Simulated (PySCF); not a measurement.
# NMR shielding calculation of C3H10S2Si

System: C3H10S2Si.
Method: GIAO PBE0/pcSseg-1 NMR shielding, non-relativistic, gas phase (PySCF 2.14.0).

The geometry comes from this level: GFN2-xTB. Figures and captions count atoms from 1; the log counts them from 0 in places.

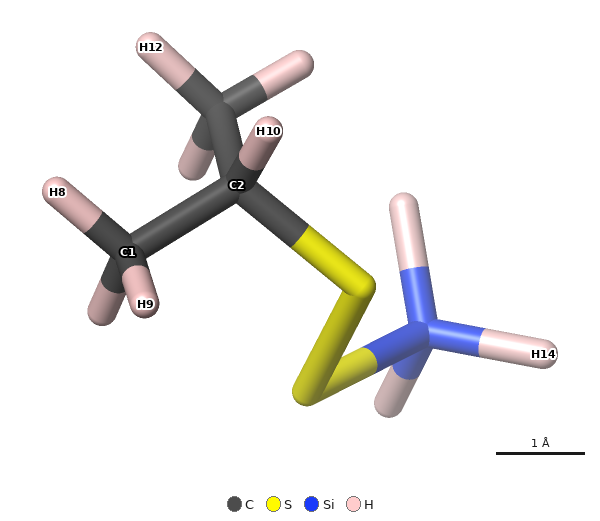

Figure 1. The input geometry (stick view, seen at a tilt; atoms are numbered from 1 in the order of the input). Bond lengths as drawn: C–C 1.52 Å, C–H 1.09 Å, C–S 1.84 Å, H–Si 1.45 to 1.46 Å, S–S 2.05 Å and S–Si 2.16 Å.

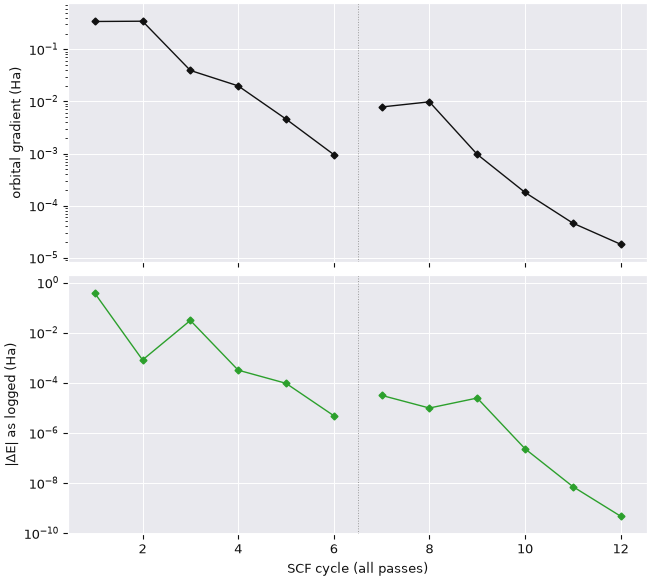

Figure 2. Convergence of the self-consistent field: orbital gradient and size of the energy change against the SCF cycle. The dotted line marks the change from a coarse to the final integration grid. The first 6 cycles use a coarse grid, the final grid takes over at cycle 7, and the field converges after 12 cycles in all.

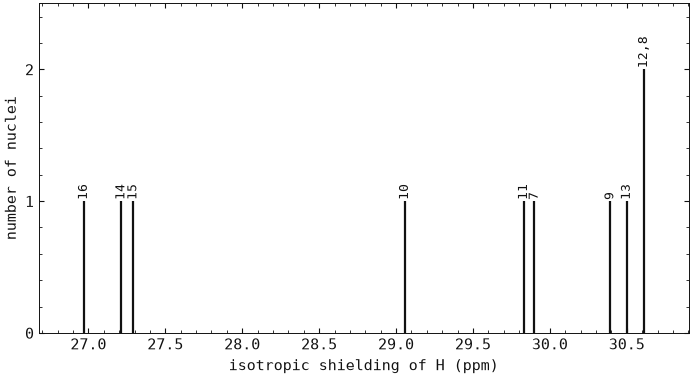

Figure 3. Isotropic shieldings of the hydrogen nuclei in this fixed geometry, labelled by atom number; shielding grows to the right, so chemical shift grows to the left. The least shielded is H16 (27.0 ppm), the most shielded H8 (30.6 ppm).

The input that produced these results follows, with the program's output.

### The input
```
{"job": {"kind": "nmr", "xc": "PBE0", "basis": "pcSseg-1", "pop": false}, "charge": 0, "multiplicity": 1}
C     -1.904220    -1.009677    -0.814560
C     -1.167594    -0.418514     0.372708
C     -0.944976     1.076296     0.239803
S      0.428470    -1.304618     0.637116
S      1.460804    -0.920884    -1.096104
Si     2.982092     0.404871    -0.324650
H     -1.329625    -0.854413    -1.726240
H     -2.875464    -0.531595    -0.927444
H     -2.052185    -2.078369    -0.677983
H     -1.696730    -0.643371     1.302845
H     -0.370601     1.292101    -0.660134
H     -1.903000     1.587546     0.165693
H     -0.408960     1.464270     1.103672
H      3.727155    -0.335846     0.682320
H      2.306429     1.559942     0.253091
H      3.740805     0.721204    -1.521718
```

The first line tells a small driver script what to run in PySCF; the rest is the geometry in Å.

Launch command:
```bash
OMP_NUM_THREADS=1 python <driver script> task.json out
```

### Output
```
coarse grid: 14336 points
cycle   1  E = -1205.5512069302  dE =  3.765e-01  |g| = 3.414e-01  |ddm| = 3.558e+00
cycle   2  E = -1205.5520210985  dE = -8.142e-04  |g| = 3.456e-01  |ddm| = 6.585e-01
cycle   3  E = -1205.5827307554  dE = -3.071e-02  |g| = 3.925e-02  |ddm| = 3.361e-01
cycle   4  E = -1205.5830493128  dE = -3.186e-04  |g| = 1.984e-02  |ddm| = 7.070e-02
cycle   5  E = -1205.5831445340  dE = -9.522e-05  |g| = 4.585e-03  |ddm| = 2.287e-02
cycle   6  E = -1205.5831493799  dE = -4.846e-06  |g| = 9.534e-04  |ddm| = 4.853e-03
final grid: 122768 points
cycle   7  E = -1205.6226148899  dE = -3.144e-05  |g| = 7.811e-03  |ddm| = 2.681e-02
cycle   8  E = -1205.6226050734  dE =  9.817e-06  |g| = 9.804e-03  |ddm| = 1.631e-02
cycle   9  E = -1205.6226296631  dE = -2.459e-05  |g| = 9.628e-04  |ddm| = 1.012e-02
cycle  10  E = -1205.6226298960  dE = -2.329e-07  |g| = 1.793e-04  |ddm| = 1.163e-03
cycle  11  E = -1205.6226299033  dE = -7.226e-09  |g| = 4.616e-05  |ddm| = 1.864e-04
cycle  12  E = -1205.6226299037  dE = -4.738e-10  |g| = 1.813e-05  |ddm| = 7.585e-05
converged SCF energy = -1205.6226299037

GIAO shielding tensors (ppm)
atom      isotropic    diamagn.    paramagn.     s11        s22        s33       span
  0 C      163.221     247.749     -84.528    138.258    163.672    187.733     49.475
  1 C      139.685     250.724    -111.038    119.289    137.311    162.455     43.165
  2 C      164.238     249.030     -84.792    138.498    165.350    188.866     50.368
  3 S      404.735    1057.781    -653.046    230.827    384.621    598.758    367.932
  4 S      703.247    1058.466    -355.219    578.725    606.250    924.766    346.041
  5 Si     395.752     879.578    -483.826    344.366    391.599    451.293    106.927
  6 H       29.899      30.161      -0.261     25.169     31.364     33.165      7.996
  7 H       30.624      29.227       1.397     25.503     28.045     38.324     12.821
  8 H       30.392      29.693       0.699     25.561     27.941     37.674     12.113
  9 H       29.056      32.300      -3.243     25.465     26.026     35.678     10.214
 10 H       29.830      31.512      -1.682     25.723     31.312     32.454      6.730
 11 H       30.596      30.433       0.164     25.496     28.246     38.047     12.550
 12 H       30.499      31.205      -0.706     25.828     28.499     37.171     11.343
 13 H       27.212      28.821      -1.609     22.899     25.407     33.331     10.432
 14 H       27.291      29.532      -2.241     22.334     27.774     31.763      9.428
 15 H       26.969      28.632      -1.663     22.967     24.086     33.854     10.887
```

### Summary

| quantity | value |
| --- | --- |
| outcome | converged |
| total energy | −1205.622630 hartree |
| HOMO | −6.51 eV |
| LUMO | −0.61 eV |
| dipole moment | 2.00 D |
| isotropic shielding, C | 139.7 to 164.2 ppm |
| isotropic shielding, S | 404.7 to 703.2 ppm |
| isotropic shielding, Si | 395.8 ppm |
| isotropic shielding, H | 27.0 to 30.6 ppm |
| hardware | 1 CPU thread, shared host |
| wall time | 19 s |
| peak memory | 0.81 GiB |

Hardware: one thread of Intel Xeon Platinum 8488C. The machine was shared with other jobs.
